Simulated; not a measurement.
**CH7BN2O (SMILES COB(N)N): density, localisation and related maps**

```yaml
atoms:
  - { symbol: C, position_ang: [0.8190, 1.6036, -0.2003] }
  - { symbol: B, position_ang: [-0.4664, -0.4192, 0.1255] }
  - { symbol: N, position_ang: [0.6528, -1.2424, -0.1809] }
  - { symbol: N, position_ang: [-1.7362, -0.9555, 0.4605] }
  - { symbol: O, position_ang: [-0.3724, 0.9600, 0.1124] }
  - { symbol: H, position_ang: [0.6615, 2.6919, -0.1478] }
  - { symbol: H, position_ang: [1.6342, 1.3510, 0.5054] }
  - { symbol: H, position_ang: [1.1715, 1.3675, -1.2233] }
  - { symbol: H, position_ang: [1.5610, -0.8770, -0.4216] }
  - { symbol: H, position_ang: [0.6124, -2.2501, -0.1793] }
  - { symbol: H, position_ang: [-1.9488, -1.9391, 0.5093] }
  - { symbol: H, position_ang: [-2.5116, -0.3461, 0.6739] }
```

Geometry: PBE0-D4/def2-SVP.

The calculation used isolated molecule in a Gaussian basis; Kohn-Sham density functional theory, functional PBE0.

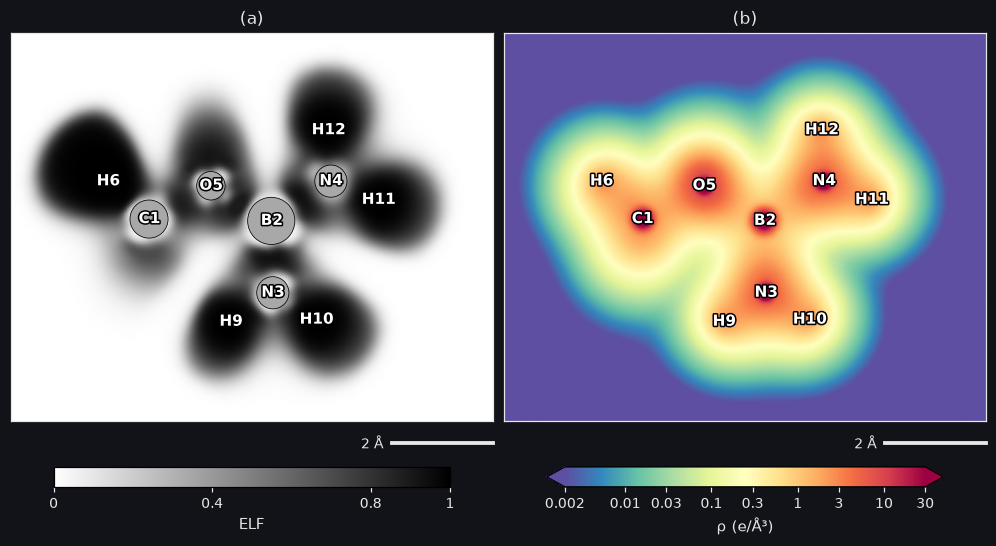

Figure 1. (a) ELF; (b) electron density on the plane of atoms N4, B2 and O5. Grey discs cover the atomic cores in the ELF map.

Question: Describe what can be read from this map.

Answer:
- Atoms in the plane: C, B, N, O and H.
- B–O (1.38 Å): the density is about 2 e/Å³ at the midpoint; the ELF peaks at about 0.90 between the atoms: a polar covalent bond.
- C–O (1.39 Å): ρ is about 2.1 e/Å³ halfway, with its minimum of 1.8 e/Å³ about 0.5 Å from C; the ELF peaks at about 0.90 between the atoms (a shared but strongly polarised pair).
- B–N (1.42 Å): the density is about 1.9 e/Å³ at the midpoint; the ELF peaks at about 0.95 between the atoms; a short, strongly polar bond.
- N–H (1.01 Å): the density is about 2.9 e/Å³ at the midpoint; the ELF climbs to about 1 towards the hydrogen, as it does in any bond to H (a covalent bond by its length).
- C–H (1.10 Å): the density is about 2 e/Å³ at the midpoint; the ELF climbs to about 1 towards the hydrogen; an ordinary covalent bond to hydrogen.
- The ELF also peaks beside O5, away from the bonds: lone-pair regions.

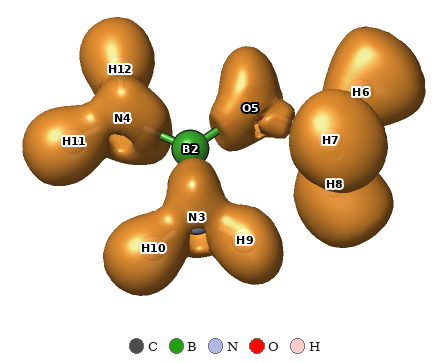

Figure 2. Isosurface of the electron localisation function at 0.75 (orange), seen at a tilt. Core shells and regions of very low density are left out.

Question: What do the ELF domains correspond to?

Answer: The surface consists of three regions around hydrogen nuclei, one region on O in which the atom's valence shell and bonds are merged and two joined regions spread over several atoms (H, N), in which their bonds and any lone pairs are merged.

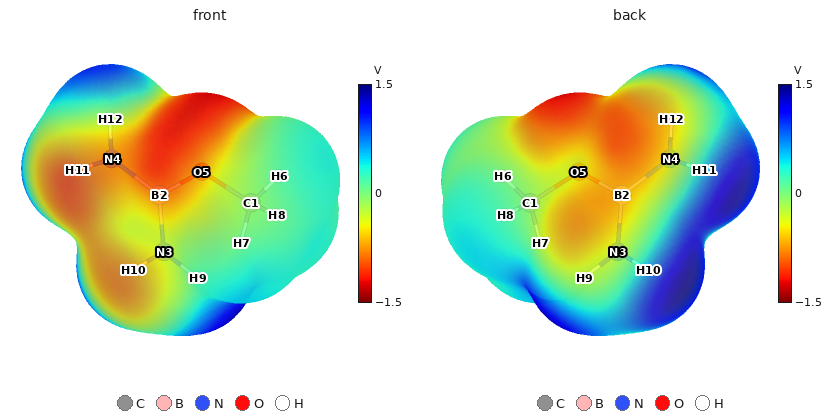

Figure 3. The molecular electrostatic potential painted on the density surface at 0.001 e/bohr³, seen from the front and from behind; the colour scale runs from red (negative) to blue (positive).

Question: Which sites attract a positive test charge, and which a negative one?

Answer: A positive charge is drawn to the negative regions and a negative charge to the positive ones. The most negative region (about −1.2 V) lies over O5, the most positive (about +1.3 V) over H9, H10 and H11. O5 is a likely acceptor of a hydrogen bond.

Question: What dipole moment does the calculation give?

Answer: Its dipole moment is 1.45 D.

Run time: a run of the calculation behind this (12 atoms in its input) took 8.7 s on 2 threads of Arm Neoverse V2. Command: `dft run input.yaml --threads 2 --pin off --max-ram 5220MiB --events-out events.jsonl --progress --plain --runs-dir runs`. The host was shared, and the program was a development build.
